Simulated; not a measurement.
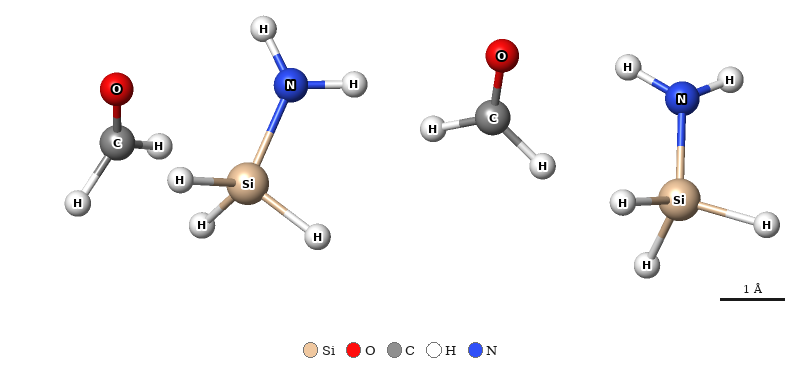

Two geometries of CH₇NOSi (started from a transition state, displaced along its imaginary mode), drawn at one scale. One is the start of a relaxation, the other its converged end. The picture is a ball-and-stick view, seen at a tilt.

Level of theory: RKS PBE0-D4/def2-TZVP. (force threshold 0.005 eV/Å; at most 200 steps)

**Which geometry has the lower energy?**

The right one is the relaxed one. The atom that moves furthest after the best rigid fit is an H atom (1.72 Å). By element the largest moves are H 1.72 Å, O 0.76 Å, C 0.69 Å, Si 0.67 Å, N 0.27 Å. Some distances before and after: C–Si 2.685 → 3.995 Å, O–Si 2.683 → 3.982 Å, H–Si 1.413 → 1.486 Å, H–Si 1.435 → 1.499 Å. Among the angles between lasting bonds that change: Si–N–H 131.1° → 120.6°, H–C–H 109.4° → 116.6°, H–Si–H 116.1° → 110.5°. After 46 accepted moves (60 points after the start) the energy has fallen by 75.6 kJ/mol. Largest force component: 4.9 eV/Å at the start, 0.0036 eV/Å at the end. The line search rejected the trial steps at points 9, 12, 16, 21, 22, 29, 31, 33 and more of the run, counted from 0.

Timing: the PBE0-D4/def2-TZVP run behind this (11 atoms in its input) took 2.3 min of wall time on 4 threads (processor not recorded). The program was a development build.
